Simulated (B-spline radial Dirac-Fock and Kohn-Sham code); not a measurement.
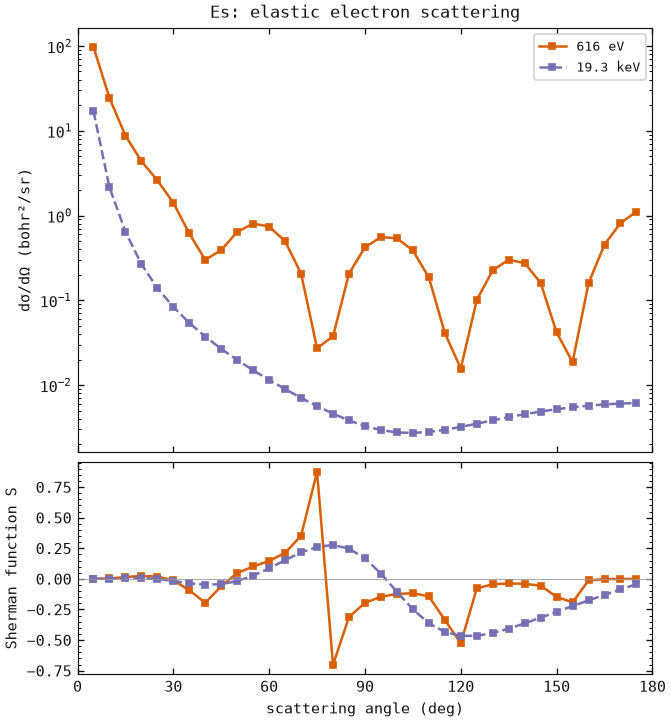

Differential cross section for elastic electron scattering and the Sherman function against angle at 616 eV and 19.3 keV, computed at the marked angles. Species: the einsteinium atom. Level of theory: Dirac partial waves in the static Dirac–Fock field with Furness–McCarthy exchange, no polarisation or absorption; calculated with a radial B-spline solver.

Summarise the result.

At 616 eV the cross section is 97.3 bohr²/sr at 5°, 0.42 at 90° and 1.1 at 175°, with minima near 40°, 75°, 120° and 155°; among the marked angles the Sherman function is largest in size at 75° (0.87), though it can peak far more sharply between them at a deep minimum; the integral is 14.8 bohr². At 19.3 keV the cross section is 17.0 bohr²/sr at 5°, 0.0033 at 90° and 0.0061 at 175°, with a minimum near 105°; among the marked angles the Sherman function is largest in size at 120° (−0.47), though it can peak far more sharply between them at a deep minimum; the integral is 2.78 bohr².
